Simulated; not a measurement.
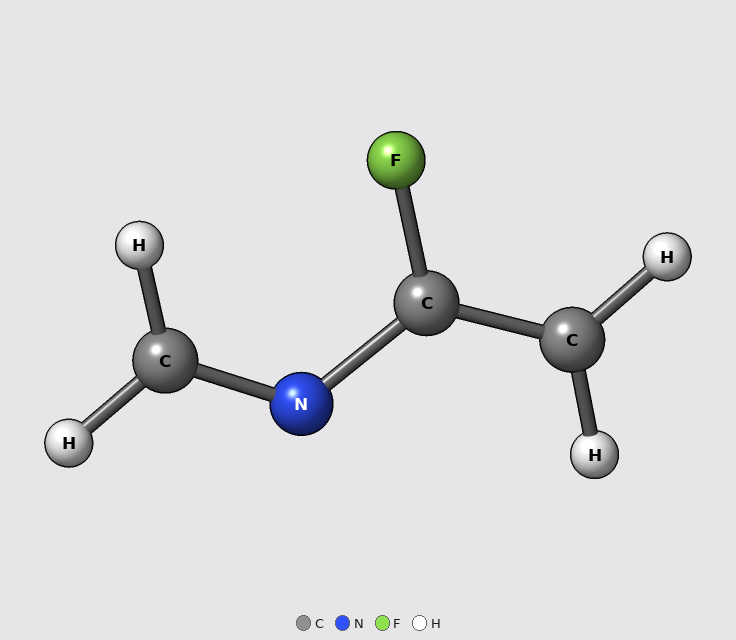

The structure as it stands in the input.

Input file:

```yaml
crystal:
  periodic: [false, false, false]
  atoms:
    - {symbol: C, position_ang: [0.338804, 1.592832, -0.708263]}
    - {symbol: N, position_ang: [-0.147336, 0.831927, 0.182438]}
    - {symbol: C, position_ang: [-0.005039, -0.529976, 0.073176]}
    - {symbol: C, position_ang: [-0.484292, -1.389788, 0.962108]}
    - {symbol: F, position_ang: [0.661859, -0.989222, -1.005439]}
    - {symbol: H, position_ang: [0.208861, 2.666201, -0.592225]}
    - {symbol: H, position_ang: [0.880199, 1.231556, -1.584625]}
    - {symbol: H, position_ang: [-1.015495, -1.005697, 1.819497]}
    - {symbol: H, position_ang: [-0.349060, -2.454232, 0.836334]}
basis:
  gaussian: {orbitals: "6-31G*"}
hamiltonian: {xc: {name: revPBE}}
md: {timestep: 0.5 fs, n_steps: 50, ensemble: nvt_langevin, temperature: 300, initial_velocities: maxwell_boltzmann, friction: 0.01, seed: 186}
```

Command:

```sh
dft run in.yaml --threads 2 --pin off --events-out ev --progress --plain --max-ram 4352MiB
```

Output (its end):

```
mean field -7379.13359249 eV, -271.1781577675 hartree, gradient 1.8e-5 eV, S^2 0.000000; 0 other end points of the search recorded, 0 dependent functions left out
the calculation of the forces begins
reference -7379.13361827 eV, -271.1781587151 hartree; 19, 19 occupied and 64, 64 virtual orbitals, 973 factors
973 factors; their error is unknown
mean field -7379.13359249 eV, -271.1781577675 hartree, gradient 1.8e-5 eV, S^2 0.000000; 1 other end points of the search recorded, 0 dependent functions left out
the calculation of the forces begins
reference -7379.13361827 eV, -271.1781587151 hartree; 19, 19 occupied and 64, 64 virtual orbitals, 973 factors
md step    50: t =    25.00 fs  T =   176.5 K  F+E_penalty+E_count = -7379.13359249 eV  E_kin = 0.205380 eV  (51 SCF iters)
Total energy: -7379.13361827 eV, -271.1781587151 hartree
Atom 0 at     0.312526     1.586219    -0.683342 Å, force     1.660600     2.562750    -2.283283 eV/Å
Atom 1 at    -0.089652     0.862230     0.253422 Å, force    -1.017470    -1.813838     2.080813 eV/Å
Atom 2 at     0.025102    -0.533952     0.111005 Å, force     0.022242     0.706107    -1.112924 eV/Å
Atom 3 at    -0.453509    -1.442101     0.957816 Å, force    -0.249212    -1.677428     1.783637 eV/Å
Atom 4 at     0.576489    -1.012667    -1.080846 Å, force    -0.057557     0.316035     0.465067 eV/Å
Atom 5 at     0.320039     2.730023    -0.671078 Å, force    -0.413078    -1.229012     0.444337 eV/Å
Atom 6 at     0.825968     1.170934    -1.561574 Å, force    -0.064446    -0.016349    -0.341076 eV/Å
Atom 7 at    -0.895689    -1.180598     1.963557 Å, force     0.413615    -0.045957    -1.170157 eV/Å
Atom 8 at    -0.282409    -2.542216     0.751212 Å, force    -0.294695     1.197693     0.133588 eV/Å
Dipole moment:     0.051132     0.045882    -0.045513 e Å
```

Self-consistency was reached.

Timing: the run behind this (9 atoms in its input) took 94 s on 2 threads of Intel Xeon Platinum 8259CL. The host was shared, so the time is rough. The program was a development build.
